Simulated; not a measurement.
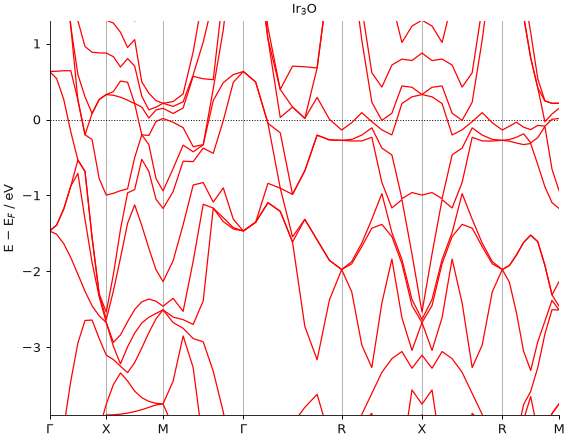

Band structure. Energies are counted from the Fermi level. The path runs straight from each named point to the next.

### Which Bravais lattice do the labels of the path belong to?

A simple cubic lattice: the path Γ–X–M–Γ–R–X–R–M runs through the special points of its Brillouin zone.

System: Ir3O, space group Pm-3m, 4 atoms in the cell.

Space group Pm-3m (No. 221). a = 3.554 Å, b = 3.554 Å, c = 3.554 Å, α = 90.00°, β = 90.00°, γ = 90.00°
| atom | site | symmetry | x | y | z |
| --- | --- | --- | --- | --- | --- |
| Ir | 3c | 4/mm.m | 0.0000 | 0.5000 | 0.5000 |
| O | 1a | m-3m | 0.0000 | 0.0000 | 0.0000 |

Method: DFT with PBE, PAW plane waves, no spin polarisation, 10×10×10 k mesh, 420 eV cutoff, Gaussian smearing of 0.022 eV.

### Metal, semiconductor or insulator?

A metal: bands cross the Fermi level along this path.

### Which levels at Γ lie nearest to the Fermi level?

At Γ the nearest levels lie 1.47 eV below and 0.63 eV above the Fermi level.

The structure was built from a prototype or by substitution, so it need not be a known phase. The electron count is odd and the run has no spin polarisation, so a magnetic state may lie lower. The cell is at 85 GPa in this functional. Spin-orbit coupling is left out, which matters for Ir.

The run behind this (4 atoms in its input) needed 21 s of wall time on one thread (processor not recorded). The program was a development build.
